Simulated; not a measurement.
# How the atoms of AlGaN₂ vibrate

AlGaN₂, trigonal, space group R3̄m (No. 166). The arrows show how the atoms move in one of the vibrations at the zone centre; half a period later all arrows turn round. Modes computed with PBEsol by linear response (a plane-wave cutoff of 420 eV and 12 × 12 × 12 k-points), at the computed lattice constants.

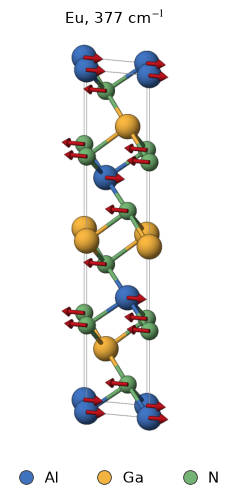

The Eu mode at 377 cm⁻¹ is twofold, so the motion can also point elsewhere; in it N has 59 % of the kinetic energy.

This is a hypothetical crystal: its structure was drawn up for calculations, not measured.

Measured cost: 66 s on 4 threads of Arm Neoverse V2, shared host (DFPT phonons, PBEsol, AlGaN2, 4 atoms, k-mesh 12×12×12, cutoff 420 eV).
